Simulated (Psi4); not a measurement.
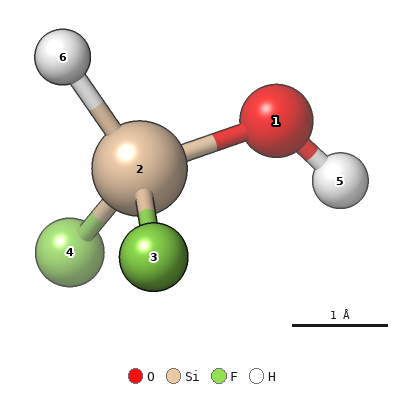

Fig. 1: The starting structure (ball-and-stick view, seen at a tilt; atoms are numbered from 1 in the order of the input). Bond lengths as drawn: F–Si 1.58 Å, H–O 0.96 Å, H–Si 1.46 Å and O–Si 1.61 Å.

**Geometry relaxation, with input and output: SiH2OF2**

System: SiH2OF2.
Method: M06-2X/def2-SVP, RKS (Psi4 1.11).

The geometry comes from this level: PBE0-D4/def2-TZVP (4 decimals).

### The input (run.py)
```python
import numpy as np
from ase.calculators.psi4 import Psi4
from ase.io import read
from ase.optimize import LBFGS

a = read('f2h2osi.sdf')
calc = Psi4(atoms=a, method='m06-2x', basis='def2-SVP', memory='1600MB', num_threads=1, charge=0, multiplicity=1, label='calc')
a.calc = calc

opt = LBFGS(a)
done = opt.run(fmax=0.05, steps=40)
print('converged:', done)
for s, p in zip(a.symbols, a.positions):
    print(f'{s:2s} {p[0]:12.6f} {p[1]:12.6f} {p[2]:12.6f}')
```

### File f2h2osi.sdf
```

     RDKit          3D

  6  5  0  0  0  0  0  0  0  0999 V2000
    0.0277    1.1379   -0.5564 O   0  0  0  0  0  0  0  0  0  0  0  0
    0.1214   -0.2362    0.2852 Si  0  0  0  0  0  4  0  0  0  0  0  0
    0.7318   -1.4051   -0.5924 F   0  0  0  0  0  0  0  0  0  0  0  0
   -1.3155   -0.7397    0.7221 F   0  0  0  0  0  0  0  0  0  0  0  0
   -0.4774    1.1830   -1.3695 H   0  0  0  0  0  0  0  0  0  0  0  0
    0.9541   -0.0038    1.4649 H   0  0  0  0  0  0  0  0  0  0  0  0
  2  1  1  0
  3  2  1  0
  4  2  1  0
  5  1  1  0
  6  2  1  0
M  END
$$$$
```

Command:
```bash
python run.py
```

### Log
```
gradient() will perform analytic gradient computation.

   => Loading Basis Set <=

    Name: DEF2-SVP
    Role: ORBITAL
    Keyword: BASIS

         ---------------------------------------------------------
                                   SCF
                              RKS Reference
                        1 Threads,   1525 MiB Core
         ---------------------------------------------------------

  ==> Geometry <==

    Molecular point group: c1
    Full point group: C1

    Geometry (in Angstrom), charge = 0, multiplicity = 1:

       Center              X                  Y                   Z               Mass
    ------------   -----------------  -----------------  -----------------  -----------------
         O            0.108778291895     1.483183183377    -0.581449711654    15.994914619570
         SI           0.209152235275     0.101577500415     0.274423134693    27.976926534650
         F            0.818059310278    -1.084478532060    -0.623061811304    18.998403162730
         F           -1.251450015678    -0.411886507973     0.705628594341    18.998403162730
         H           -0.401090711495     1.518064166737    -1.396775987272     1.007825032230
         H            1.038498114011     0.330800070194     1.450441634654     1.007825032230

  Running in c1 symmetry.

  Rotational constants: A =      0.23413  B =      0.22390  C =      0.13296 [cm^-1]
  Rotational constants: A =   7018.93633  B =   6712.47615  C =   3985.96680 [MHz]
  Nuclear repulsion =  186.345852906760513

  Charge       = 0
  Multiplicity = 1
  Electrons    = 42
  Nalpha       = 21
  Nbeta        = 21

  ==> Algorithm <==

  SCF Algorithm Type is DF.
  DIIS enabled.
  MOM disabled.
  Fractional occupation disabled.
  Guess Type is SAD.
  Energy threshold   = 1.00e-08
  Density threshold  = 1.00e-08
  Integral threshold = 1.00e-12

  ==> Primary Basis <==

  Basis Set: DEF2-SVP
    Blend: DEF2-SVP
    Number of shells: 32
    Number of basis functions: 70
    Number of Cartesian functions: 74
    Spherical Harmonics?: true
    Max angular momentum: 2

  ==> DFT Potential <==

   => LibXC <=

    Version 7.1.2

   => Composite Functional: M06-2X <=

    Deriv               =              1
    GGA                 =           TRUE
    Meta                =           TRUE

    Exchange Hybrid     =           TRUE
    MP2 Hybrid          =          FALSE

   => Exchange Functionals <=

    1.0000   XC_HYB_MGGA_X_M06_2X

   => Exact (HF) Exchange <=

    0.5400               HF

   => Correlation Functionals <=

    1.0000   XC_MGGA_C_M06_2X

   => LibXC Density Thresholds  <==

    XC_MGGA_C_M06_2X:  1.00E-12
    XC_HYB_MGGA_X_M06_2X:  1.00E-15

   => Molecular Quadrature <=

    Radial Scheme          =       TREUTLER
    Pruning Scheme         =           NONE
    Nuclear Scheme         =       TREUTLER

    Blocking Scheme        =         OCTREE
    BS radius alpha        =              1
    Pruning alpha          =              1
    Radial Points          =             75
    Spherical Points       =            302
    Total Points           =         130557
    Total Blocks           =           1047
    Max Points             =            256
    Max Functions          =             68
    Weights Tolerance      =       1.00E-15

   => Loading Basis Set <=

    Name: (DEF2-SVP AUX)
    Role: JKFIT
    Keyword: DF_BASIS_SCF

  ==> Integral Setup <==

  DFHelper Memory: AOs need 0.017 GiB; user supplied 0.596 GiB.
  SCF_SUBTYPE=INCORE selected. In-core MEM_DF algorithm will be used.
  Using in-core AOs.

  ==> MemDFJK: Density-Fitted J/K Matrices <==

    J tasked:                   Yes
    K tasked:                   Yes
    wK tasked:                   No
    Memory [MiB]:               609
    Algorithm:                 Core
    Schwarz Cutoff:           1E-12
    Mask sparsity (%):       0.3673
    Fitting Condition:        1E-10

   => Auxiliary Basis Set <=

  Basis Set: (DEF2-SVP AUX)
    Blend: DEF2-UNIVERSAL-JKFIT
    Number of shells: 125
    Number of basis functions: 395
    Number of Cartesian functions: 474
    Spherical Harmonics?: true
    Max angular momentum: 4

  Cached 100.0% of DFT collocation blocks in 0.522 [GiB].

  Minimum eigenvalue in the overlap matrix is 2.8758158446E-02.
  Reciprocal condition number of the overlap matrix is 7.2171235692E-03.
    Using symmetric orthogonalization.

  ==> Pre-Iterations <==

  SCF Guess: Superposition of Atomic Densities via on-the-fly atomic UHF (no occupation information).

   -------------------------
    Irrep   Nso     Nmo
   -------------------------
     A         70      70
   -------------------------
    Total      70      70
   -------------------------

  ==> Iterations <==

                           Total Energy        Delta E     RMS |[F,P]|

   @DF-RKS iter SAD:  -564.65694396585081   -5.64657e+02   0.00000e+00
   @DF-RKS iter   1:  -565.21959390999200   -5.62650e-01   8.88567e-03 ADIIS/DIIS
   @DF-RKS iter   2:  -565.19463599262792    2.49579e-02   9.82380e-03 ADIIS/DIIS
   @DF-RKS iter   3:  -565.35563373711523   -1.60998e-01   4.35189e-04 ADIIS/DIIS
   @DF-RKS iter   4:  -565.35590479062785   -2.71054e-04   2.67417e-04 ADIIS/DIIS
   @DF-RKS iter   5:  -565.35601942798678   -1.14637e-04   5.24769e-05 DIIS
   @DF-RKS iter   6:  -565.35602475747021   -5.32948e-06   7.91085e-06 DIIS
   @DF-RKS iter   7:  -565.35602489065491   -1.33185e-07   8.98312e-07 DIIS
   @DF-RKS iter   8:  -565.35602489469056   -4.03566e-09   2.08603e-07 DIIS
   @DF-RKS iter   9:  -565.35602489485723   -1.66665e-10   3.18259e-08 DIIS
   @DF-RKS iter  10:  -565.35602489486485   -7.61702e-12   6.76246e-09 DIIS
  Energy and wave function converged.

  ==> Post-Iterations <==

   Electrons on quadrature grid:
      Ntotal   =   41.9999124855 ; deviation = -8.751e-05

    Orbital Energies [Eh]
    ---------------------

    Doubly Occupied:

       1A    -67.116557     2A    -25.246043     3A    -25.245972
       4A    -19.658011     5A     -5.643314     6A     -3.958032
       7A     -3.957602     8A     -3.955207     9A     -1.319558
      10A     -1.298295    11A     -1.132880    12A     -0.682736
      13A     -0.616562    14A     -0.585647    15A     -0.566284
      16A     -0.546643    17A     -0.526330    18A     -0.510308
      19A     -0.464388    20A     -0.450885    21A     -0.437426

    Virtual:

      22A      0.069211    23A      0.113441    24A      0.115754
      25A      0.167975    26A      0.175635    27A      0.249181
      28A      0.426720    29A      0.450080    30A      0.455464
      31A      0.501622    32A      0.540843    33A      0.552180
      34A      0.709173    35A      0.857141    36A      0.867938
      37A      0.932080    38A      1.040159    39A      1.091240
      40A      1.172936    41A      1.212142    42A      1.275287
      43A      1.287979    44A      1.311149    45A      1.383039
      46A      1.402344    47A      1.436303    48A      1.497154
      49A      1.547760    50A      1.652869    51A      1.749240
      52A      1.767232    53A      1.860135    54A      2.124741
      55A      2.265457    56A      2.735485    57A      2.885555
      58A      2.989160    59A      3.119627    60A      3.130332
      61A      3.137388    62A      3.150174    63A      3.158139
      64A      3.200615    65A      3.268445    66A      3.291769
      67A      3.359506    68A      3.584057    69A      3.658994
      70A      3.690764

    Final Occupation by Irrep:
              A
    DOCC [    21 ]
    NA   [    21 ]
    NB   [    21 ]

  @DF-RKS Final Energy:  -565.35602489486485

   => Energetics <=

    Nuclear Repulsion Energy =            186.3458529067605127
    One-Electron Energy =               -1155.4879329547734415
    Two-Electron Energy =                 428.2564255585747901
    DFT Exchange-Correlation Energy =     -24.4703704054265465
    Empirical Dispersion Energy =           0.0000000000000000
    VV10 Nonlocal Energy =                  0.0000000000000000
    Total Energy =                       -565.3560248948647313

Computation Completed

Properties will be evaluated at   0.000000,   0.000000,   0.000000 [a0]

Properties computed using the SCF density matrix

 Multipole Moments:

 ------------------------------------------------------------------------------------
     Multipole            Electronic (a.u.)      Nuclear  (a.u.)        Total (a.u.)
 ------------------------------------------------------------------------------------

 L = 1.  Multiply by 2.5417464519 to convert [e a0] to [Debye]
 Dipole X            :         -1.0518578            1.0114734           -0.0403844
 Dipole Y            :         -2.7531189            3.1541973            0.4010784
 Dipole Z            :         -0.2440638           -0.0243909           -0.2684547
 Magnitude           :                                                    0.4843168

 ------------------------------------------------------------------------------------

	total time  =          3 seconds =       0.05 minutes

         ------------------------------------------------------------
                                   SCF GRAD
         ------------------------------------------------------------

  ==> Geometry <==

    Molecular point group: c1
    Full point group: C1

    Geometry (in Angstrom), charge = 0, multiplicity = 1:

       Center              X                  Y                   Z               Mass
    ------------   -----------------  -----------------  -----------------  -----------------
         O            0.108778291895     1.483183183377    -0.581449711654    15.994914619570
         SI           0.209152235275     0.101577500415     0.274423134693    27.976926534650
         F            0.818059310278    -1.084478532060    -0.623061811304    18.998403162730
         F           -1.251450015678    -0.411886507973     0.705628594341    18.998403162730
         H           -0.401090711495     1.518064166737    -1.396775987272     1.007825032230
         H            1.038498114011     0.330800070194     1.450441634654     1.007825032230

  Nuclear repulsion =  186.345852906760513

  ==> Basis Set <==

  Basis Set: DEF2-SVP
    Blend: DEF2-SVP
    Number of shells: 32
    Number of basis functions: 70
    Number of Cartesian functions: 74
    Spherical Harmonics?: true
    Max angular momentum: 2

  ==> DFJKGrad: Density-Fitted SCF Gradients <==

    Gradient:                    1
    J tasked:                  Yes
    K tasked:                  Yes
    wK tasked:                  No
    Integrals threads:           1
    Memory [MiB]:             1144
    Schwarz Cutoff:          1E-12
    Fitting Condition:       1E-10

   => Auxiliary Basis Set <=

  Basis Set: (DEF2-SVP AUX)
    Blend: DEF2-UNIVERSAL-JKFIT
    Number of shells: 125
    Number of basis functions: 395
    Number of Cartesian functions: 474
    Spherical Harmonics?: true
    Max angular momentum: 4

  ==> DFT Potential <==

   => LibXC <=

    Version 7.1.2

   => Composite Functional: M06-2X <=

    Deriv               =              1
    GGA                 =           TRUE
    Meta                =           TRUE

    Exchange Hybrid     =           TRUE
    MP2 Hybrid          =          FALSE

   => Exchange Functionals <=

    1.0000   XC_HYB_MGGA_X_M06_2X

   => Exact (HF) Exchange <=

    0.5400               HF

   => Correlation Functionals <=

    1.0000   XC_MGGA_C_M06_2X

   => LibXC Density Thresholds  <==

    XC_MGGA_C_M06_2X:  1.00E-12
    XC_HYB_MGGA_X_M06_2X:  1.00E-15

   => Molecular Quadrature <=

    Radial Scheme          =       TREUTLER
    Pruning Scheme         =           NONE
    Nuclear Scheme         =       TREUTLER

    Blocking Scheme        =         OCTREE
    BS radius alpha        =              1
    Pruning alpha          =              1
    Radial Points          =             75
    Spherical Points       =            302
    Total Points           =         130557
    Total Blocks           =           1047
    Max Points             =            256
    Max Functions          =             68
    Weights Tolerance      =       1.00E-15

  -Total Gradient:
     Atom            X                  Y                   Z
    ------   -----------------  -----------------  -----------------
       1        0.000435374364     0.000806084322     0.000284926084
       2        0.000031525095    -0.000154877536     0.000116905798
       3        0.000224175402     0.000250818446    -0.000100760925
       4       -0.000034078217     0.000339455893     0.000087663458
       5        0.000139301577     0.000011049742     0.000202883637
       6       -0.000388557116     0.000225454699    -0.000718312024

	total time  =          1 seconds =       0.02 minutes
```

### Standard output
```
Step     Time          Energy          fmax
LBFGS:    0 00:27:23   -15384.093804        1.116939
LBFGS:    1 00:27:27   -15384.118273        0.261530
LBFGS:    2 00:27:31   -15384.120427        0.168126
LBFGS:    3 00:27:35   -15384.121035        0.049336
converged: True
O      0.028618     1.148991    -0.560613
Si     0.128992    -0.232615     0.295260
F      0.737899    -1.418671    -0.602225
F     -1.331611    -0.746079     0.726466
H     -0.481251     1.183872    -1.375939
H      0.958338    -0.003392     1.471279
```

### Trajectory as extended XYZ (Å, eV, eV/Å), 4 frames, from step=0 to step=3
```
6
Properties=species:S:1:pos:R:3:forces:R:3 step=0 energy=-15384.09393
O     0.0277    1.1379   -0.5564    0.0124   0.4028  -0.1849
Si    0.1214   -0.2362    0.2852    0.6461   0.5369   0.7361
F     0.7318   -1.4051   -0.5924    0.3264  -0.7012  -0.5440
F    -1.3155   -0.7397    0.7221   -0.8650  -0.3146   0.2197
H    -0.4774    1.1830   -1.3695   -0.1083   0.0431  -0.1908
H     0.9541   -0.0038    1.4649   -0.0263  -0.0239  -0.0293
6
Properties=species:S:1:pos:R:3:forces:R:3 step=1 energy=-15384.11840
O     0.0265    1.1433   -0.5610    0.0520   0.2146  -0.0280
Si    0.1293   -0.2289    0.2938   -0.0878  -0.2282  -0.0205
F     0.7351   -1.4155   -0.6021    0.0335  -0.0708  -0.0397
F    -1.3292   -0.7446    0.7233   -0.0755  -0.0358   0.0291
H    -0.4803    1.1832   -1.3741   -0.0924   0.0101  -0.1491
H     0.9524   -0.0045    1.4626    0.1478   0.0330   0.2132
6
Properties=species:S:1:pos:R:3:forces:R:3 step=2 energy=-15384.12055
O     0.0276    1.1477   -0.5615   -0.0071   0.0416  -0.0329
Si    0.1290   -0.2309    0.2943   -0.0571  -0.0512  -0.0624
F     0.7363   -1.4164   -0.6032    0.0119  -0.0467  -0.0170
F    -1.3309   -0.7446    0.7240   -0.0390  -0.0305   0.0145
H    -0.4814    1.1843   -1.3765   -0.0233   0.0003  -0.0362
H     0.9548   -0.0032    1.4657    0.0930   0.0100   0.1397
6
Properties=species:S:1:pos:R:3:forces:R:3 step=3 energy=-15384.12116
O     0.0282    1.1502   -0.5619   -0.0224  -0.0415  -0.0146
Si    0.1285   -0.2314    0.2939   -0.0016   0.0080  -0.0060
F     0.7375   -1.4175   -0.6035   -0.0115  -0.0129   0.0052
F    -1.3321   -0.7449    0.7252    0.0018  -0.0175  -0.0045
H    -0.4817    1.1851   -1.3773   -0.0072  -0.0006  -0.0104
H     0.9579   -0.0022    1.4700    0.0200  -0.0116   0.0369
```

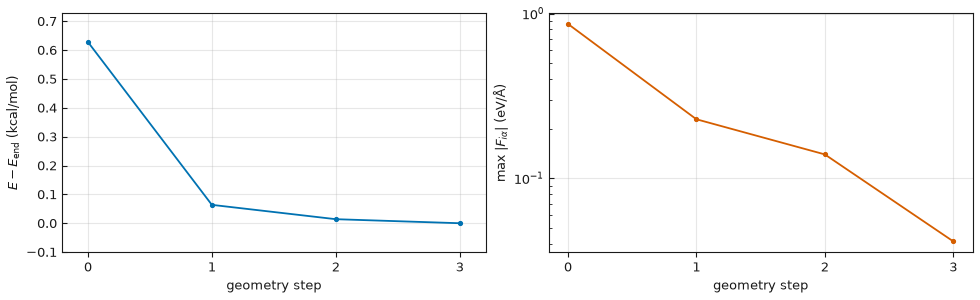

Fig. 2: Progress of the relaxation, step by step (steps are counted from 0).

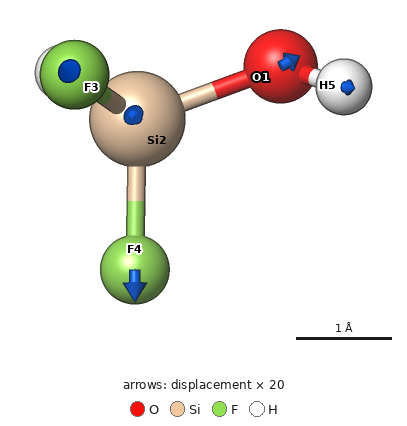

Fig. 3: The starting structure with the displacements as blue arrows, magnified 20 times (ball-and-stick view, seen at a tilt). The two geometries are laid on each other by the best rigid fit. The energy falls by 0.63 kcal/mol in 3 geometry steps. Largest force component: 0.86 eV/Å at the start, 0.041 eV/Å at the end. The largest moves after the best rigid fit, 0.018 Å, are those of F3 and F4. By element the largest moves are F 0.018 Å, Si 0.013 Å, O 0.013 Å, H 0.008 Å. Distances before and after: Si2–F3 1.584 → 1.607 Å, O1–Si2 1.614 → 1.628 Å, Si2–H6 1.463 → 1.457 Å. (Atoms are counted from 1 in the order of the input.)

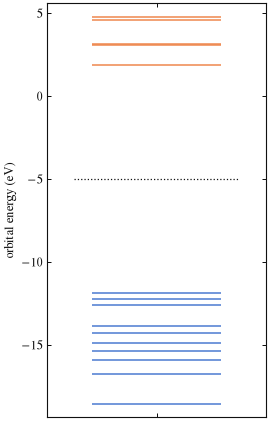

Fig. 4: Orbital energies near the frontier; the dotted line parts filled from empty levels, and levels within 0.02 eV of each other stand side by side. Highest filled −11.90 eV, lowest empty 1.88 eV, 13.78 eV apart.

### Summary

- outcome: converged
- total energy: −565.356025 hartree
- basis functions: 70
- HOMO: −11.90 eV
- LUMO: 1.88 eV
- dipole moment: 1.23 D
- hardware: 1 thread of Intel Xeon (Granite Rapids), 64 GiB of memory available, shared host
- wall time: 18 s
- peak memory: 0.83 GiB
